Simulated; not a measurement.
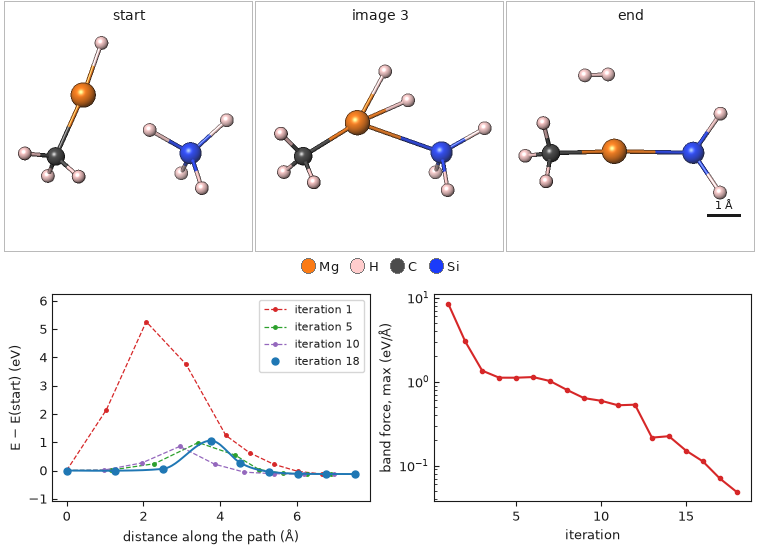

A search for the minimum-energy path of CH8MgSi, made up at the start of CH4Mg and SiH$_{4}$ by the nudged elastic band. Images are numbered from 0 (start) to 8 (end). The plot follows the band through its iterations. Style: ball-and-stick. Shown at a tilt.

These are results of an electronic-structure code, RKS PBE-D4/def2-SVP, not measurements. Settings: 7 movable images; climbing image; force threshold 0.05 eV/Å; iteration limit 60; starting path through a guess of the saddle point.

**Did the band converge, and can the barrier be trusted?**

The result is final at these settings. The band converged in 18 iterations. The largest component of the band force went from 8.5 to 0.048 eV/Å. The climbing image converged on the top of the path. Its vibrational analysis gives one imaginary mode (1086i cm⁻¹), as a transition state must have. The first iteration put the highest image at 5.26 eV. The energy climbs by 1.05 eV to image 3 and then falls by 1.18 eV, so the end point sits at −0.12 eV.

Limits of the set-up: the start holds two separate molecules, 2.4 Å apart at their closest, whose relative position is a soft coordinate.

The run took 3.4 min on 2 threads of Intel(R) Xeon(R) Platinum 8259CL CPU @ 2.50GHz (Skylake/Cascade Lake), with other jobs on the host, peak memory 0.17 GiB.
